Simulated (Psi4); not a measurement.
## Excited-state calculation, with input and output: BH$_{3}$

BH$_{3}$, SMILES [H]B([H])[H], computed with TDA (wB97X)/cc-pVTZ, RKS (Psi4 1.11).

The geometry comes from this level: GFN2-xTB.

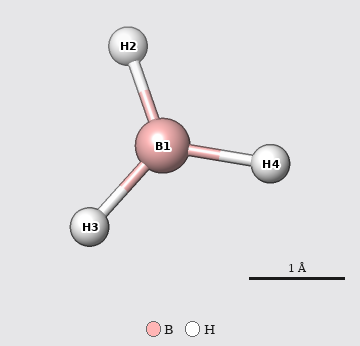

*The input geometry (ball-and-stick view, seen at a tilt; atoms are numbered from 1 in the order of the input).*

Bond lengths as drawn: B–H 1.16 Å.

Input file (input.in):
```python
memory 1600 MB

molecule {
  0 1
  B      0.000060     0.000030    -0.001400
  H      1.163870    -0.030320     0.015280
  H     -0.555340     1.023410    -0.018650
  H     -0.608600    -0.993120     0.004770
  symmetry c1
}

set globals {
  basis                cc-pVTZ
  puream               true
  scf_type             pk
  dft_radial_points    99
  dft_spherical_points 590
  save_jk              true
}

from psi4.driver.procrouting.response.scf_response import tdscf_excitations
e, wfn = energy('wb97x', return_wfn=True)
states = tdscf_excitations(wfn, states=2, tda=True)
```

Machine: 1 thread of Intel Xeon (Granite Rapids), 64 GiB of memory available, shared host.

Command:
```bash
psi4 -n 1 input.in input.out
```

The program's output:
```
Psi4 1.11 release

   => Loading Basis Set <=

    Name: CC-PVTZ
    Role: ORBITAL
    Keyword: BASIS

         ---------------------------------------------------------
                                   SCF
                              RKS Reference
                        1 Threads,   1525 MiB Core
         ---------------------------------------------------------

  ==> Geometry <==

    Molecular point group: c1
    Full point group: C1

    Geometry (in Angstrom), charge = 0, multiplicity = 1:

       Center              X                  Y                   Z               Mass
    ------------   -----------------  -----------------  -----------------  -----------------
         B            0.000017954835     0.000008618321    -0.000402188305    11.009305360000
         H            1.163827954835    -0.030341381679     0.016277811695     1.007825032230
         H           -0.555382045165     1.023388618321    -0.017652188305     1.007825032230
         H           -0.608642045165    -0.993141381679     0.005767811695     1.007825032230

  Running in c1 symmetry.

  Rotational constants: A =      8.22544  B =      8.21934  C =      4.11121 [cm^-1]
  Rotational constants: A = 246592.53440  B = 246409.58481  C = 123251.00985 [MHz]
  Nuclear repulsion =    7.603081907704702

  Charge       = 0
  Multiplicity = 1
  Electrons    = 8
  Nalpha       = 4
  Nbeta        = 4

  ==> Algorithm <==

  SCF Algorithm Type is PK.
  DIIS enabled.
  MOM disabled.
  Fractional occupation disabled.
  Guess Type is SAD.
  Energy threshold   = 1.00e-06
  Density threshold  = 1.00e-06
  Integral threshold = 1.00e-12

  ==> Primary Basis <==

  Basis Set: CC-PVTZ
    Blend: CC-PVTZ
    Number of shells: 28
    Number of basis functions: 72
    Number of Cartesian functions: 80
    Spherical Harmonics?: true
    Max angular momentum: 3

  ==> DFT Potential <==

   => LibXC <=

    Version 7.1.2

   => Composite Functional: WB97X <=

    wB97X Hyb-GGA Exchange-Correlation Functional

    Deriv               =              1
    GGA                 =           TRUE
    Meta                =          FALSE

    Exchange Hybrid     =           TRUE
    MP2 Hybrid          =          FALSE

   => Exchange-Correlation Functionals <=

    1.0000   wB97X range-separated functional

   => Exact (HF) Exchange <=

    0.8423            HF,LR [omega = 0.3000]
    0.1577               HF

   => LibXC Density Thresholds  <==

    XC_HYB_GGA_XC_WB97X:  1.00E-14

   => Molecular Quadrature <=

    Radial Scheme          =       TREUTLER
    Pruning Scheme         =           NONE
    Nuclear Scheme         =       TREUTLER

    Blocking Scheme        =         OCTREE
    BS radius alpha        =              1
    Pruning alpha          =              1
    Radial Points          =             99
    Spherical Points       =            590
    Total Points           =         225587
    Total Blocks           =           1657
    Max Points             =            256
    Max Functions          =             72
    Weights Tolerance      =       1.00E-15

  ==> Integral Setup <==

  Using in-core PK algorithm.
   Calculation information:
      Number of atoms:                   4
      Number of AO shells:              28
      Number of primitives:             50
      Number of atomic orbitals:        80
      Number of basis functions:        72

      Integral cutoff                 1.00e-12
      Number of threads:                 1

  Performing in-core PK
  Using 10363518 doubles for integral storage.
  We computed 82621 shell quartets total.
  Whereas there are 82621 unique shell quartets.

  Computing range-separated integrals for PK
  We computed 82621 wK shell quartets total.
  Whereas there are 82621 wK unique shell quartets.

  ==> DiskJK: Disk-Based J/K Matrices <==

    J tasked:                  Yes
    K tasked:                  Yes
    wK tasked:                 Yes
    Omega:               3.000E-01
    Memory [MiB]:              678
    Schwarz Cutoff:          1E-12

  Cached 100.0% of DFT collocation blocks in 0.455 [GiB].

  Minimum eigenvalue in the overlap matrix is 2.0078242379E-03.
  Reciprocal condition number of the overlap matrix is 3.6037317350E-04.
    Using symmetric orthogonalization.

  ==> Pre-Iterations <==

  SCF Guess: Superposition of Atomic Densities via on-the-fly atomic UHF (no occupation information).

   -------------------------
    Irrep   Nso     Nmo
   -------------------------
     A         72      72
   -------------------------
    Total      72      72
   -------------------------

  ==> Iterations <==

                        Total Energy        Delta E     RMS |[F,P]|

   @RKS iter SAD:   -25.93939041087750   -2.59394e+01   0.00000e+00
   @RKS iter   1:   -26.59244738753747   -6.53057e-01   1.98264e-03 ADIIS/DIIS
   @RKS iter   2:   -26.60338404458058   -1.09367e-02   6.03956e-04 ADIIS/DIIS
   @RKS iter   3:   -26.60439510851758   -1.01106e-03   6.33438e-05 DIIS
   @RKS iter   4:   -26.60442240933849   -2.73008e-05   1.18378e-05 DIIS
   @RKS iter   5:   -26.60442374105677   -1.33172e-06   1.32045e-06 DIIS
   @RKS iter   6:   -26.60442375517947   -1.41227e-08   1.39832e-07 DIIS
  Energy and wave function converged.

  ==> Post-Iterations <==

   Electrons on quadrature grid:
      Ntotal   =    7.9999999950 ; deviation = -4.952e-09

    Orbital Energies [Eh]
    ---------------------

    Doubly Occupied:

       1A     -6.847742     2A     -0.640384     3A     -0.463188
       4A     -0.463156

    Virtual:

       5A      0.017337     6A      0.197651     7A      0.200242
       8A      0.200261     9A      0.257328    10A      0.257355
      11A      0.303531    12A      0.309199    13A      0.468787
      14A      0.468797    15A      0.514058    16A      0.514085
      17A      0.542041    18A      0.710867    19A      0.791897
      20A      0.792030    21A      0.866788    22A      1.032975
      23A      1.060791    24A      1.060804    25A      1.128883
      26A      1.129088    27A      1.373141    28A      1.373353
      29A      1.411185    30A      1.558222    31A      1.569041
      32A      1.569187    33A      1.774761    34A      1.859160
      35A      1.859165    36A      1.997730    37A      1.997796
      38A      2.055621    39A      2.128962    40A      2.138502
      41A      2.138726    42A      2.265711    43A      2.635823
      44A      2.636002    45A      2.847942    46A      2.848131
      47A      3.125263    48A      3.303371    49A      3.628726
      50A      3.628873    51A      3.720193    52A      3.720561
      53A      3.873109    54A      3.900514    55A      3.946100
      56A      4.052687    57A      4.053023    58A      4.082687
      59A      4.082719    60A      4.287410    61A      4.411249
      62A      4.411294    63A      4.505100    64A      4.618012
      65A      4.618518    66A      4.803814    67A      4.804324
      68A      4.993254    69A      4.993620    70A      5.217289
      71A      5.597934    72A      9.656511

    Final Occupation by Irrep:
              A
    DOCC [     4 ]
    NA   [     4 ]
    NB   [     4 ]

  @RKS Final Energy:   -26.60442375517947

   => Energetics <=

    Nuclear Repulsion Energy =              7.6030819077047020
    One-Electron Energy =                 -49.4191839456498272
    Two-Electron Energy =                  18.5510807529026032
    DFT Exchange-Correlation Energy =      -3.3394024701369407
    Empirical Dispersion Energy =           0.0000000000000000
    VV10 Nonlocal Energy =                  0.0000000000000000
    Total Energy =                        -26.6044237551794680

Computation Completed

Properties will be evaluated at   0.000000,   0.000000,   0.000000 [a0]

Properties computed using the SCF density matrix

 Multipole Moments:

 ------------------------------------------------------------------------------------
     Multipole            Electronic (a.u.)      Nuclear  (a.u.)        Total (a.u.)
 ------------------------------------------------------------------------------------

 L = 1.  Multiply by 2.5417464519 to convert [e a0] to [Debye]
 Dipole X            :          0.0003758           -0.0002010            0.0001748
 Dipole Y            :          0.0002043           -0.0000965            0.0001078
 Dipole Z            :         -0.0061624            0.0045023           -0.0016601
 Magnitude           :                                                    0.0016728

 ------------------------------------------------------------------------------------

	total time  =          4 seconds =       0.07 minutes

******************************************************************************************
**********                               WARNING                                **********
**********       The names of excited state variables changed between 1.5       **********
**********     and 1.6. For a quick solution, remove the symmetry specifier     **********
**********   from the variable name. For full details, see 'Notes on Psivars'   **********
**********                        in the documentation.                         **********
******************************************************************************************

         ---------------------------------------------------------
                         TDSCF excitation energies
         ---------------------------------------------------------

  ==> Options <==

     Residual threshold  : 1.0000e-04
     Initial guess       : denominators
     Reference           : RHF
     Solver type         : TDA (Davidson)

  ==> Requested Excitations <==

      2 singlet states with A symmetry

  ==> Seeking the lowest 2 singlet states with A symmetry

                         Generalized Davidson Solver

  ==> Options <==

    Max number of iterations        = 60
    Eigenvector tolerance           = 1.0000e-04
    Max number of expansion vectors = 400

  => Iterations <=
                           Max[D[value]]     Max[|R|]   # vectors
  DavidsonSolver iter   1:   2.30490e-01  4.88223e-02      8
  DavidsonSolver iter   2:   5.20819e-03  1.21514e-02     10
  DavidsonSolver iter   3:   1.01682e-04  1.07082e-03     12
  DavidsonSolver iter   4:   7.28048e-07  1.10670e-04     14
  DavidsonSolver iter   5:   8.36189e-09  1.40795e-05     16      Converged

******************************************************************************************
**********                               WARNING                                **********
**********  Length-gauge rotatory strengths are **NOT** gauge-origin invariant  **********
******************************************************************************************

                                    Excitation Energy         Total Energy        Oscillator Strength             Rotatory Strength
     #   Sym: GS->ES (Trans)        au              eV              au          au (length)    au (velocity)    au (length)    au (velocity)
    ---- -------------------- --------------- --------------- --------------- --------------- --------------- --------------- ---------------
     1        A->A (1 A)       0.22516         6.12689        -26.37926        0.0000          0.0000          0.0000          0.0000
     2        A->A (1 A)       0.22518         6.12745        -26.37924        0.0000          0.0000          0.0000          0.0000

Contributing excitations
Only contributions with abs(coeff) > 1.00e-01 will be printed:

Excited State    1 (1 A):   0.22516 au   202.36 nm f = 0.0000
  Sums of squares: Xssq =  1.000000e+00
      4a  ->   5a     0.991740 (98.355%)
      4a  ->  12a     0.121211 ( 1.469%)

Excited State    2 (1 A):   0.22518 au   202.34 nm f = 0.0000
  Sums of squares: Xssq =  1.000000e+00
      3a  ->   5a    -0.991739 (98.355%)
      3a  ->  12a    -0.121221 ( 1.469%)

******************************************************************************************
**********                               WARNING                                **********
**********       The names of excited state variables changed between 1.5       **********
**********     and 1.6. For a quick solution, remove the symmetry specifier     **********
**********   from the variable name. For full details, see 'Notes on Psivars'   **********
**********                        in the documentation.                         **********
******************************************************************************************

    Psi4 run time: 0:00:08.79
```

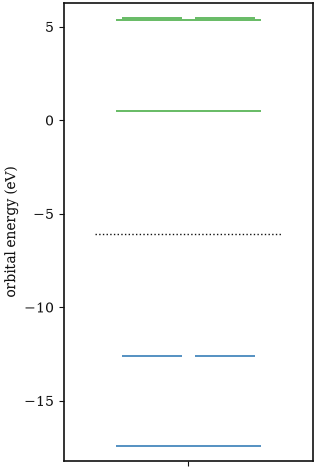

*Orbital energies near the frontier; the dotted line parts filled from empty levels, and levels within 0.02 eV of each other stand side by side.*

Highest filled −12.60 eV, lowest empty 0.47 eV, 13.07 eV apart.

Key numbers:

| quantity | value |
| --- | --- |
| outcome | converged |
| total energy | −26.604424 hartree |
| basis functions | 72 |
| HOMO | −12.60 eV |
| LUMO | 0.47 eV |
| dipole moment | 0.00 D |
| lowest excitation | 6.13 eV |
| wall time | 9.9 s |
| peak memory | 0.78 GiB |
